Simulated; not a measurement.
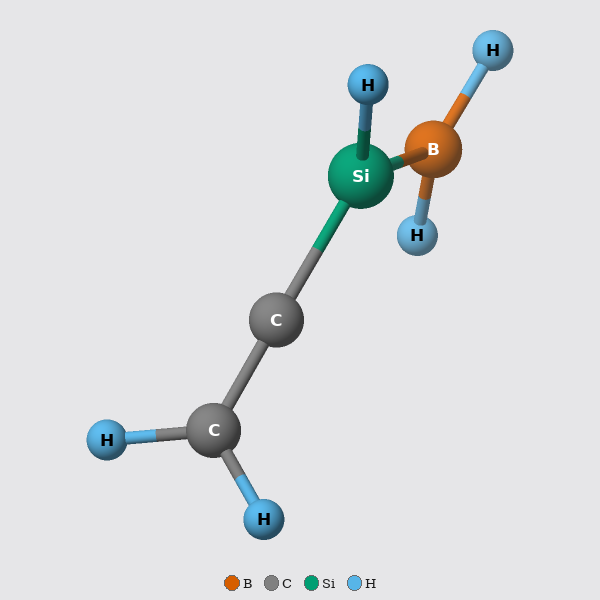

The computed structure is the end point of a PBE-D4/def2-SVP optimisation. No frequency run is at hand to confirm it as a minimum. Level of theory: RKS PBE-D4/def2-SVP.

Computed properties:

The species is C2H5BSi.
- dipole moment: 1.33 D
- dispersion correction: −16.5 kJ/mol

The run behind this (9 atoms in its input) took 33 s of wall time on 2 threads of Intel Xeon at 2.5 GHz. The host was shared, and the program was a development build.
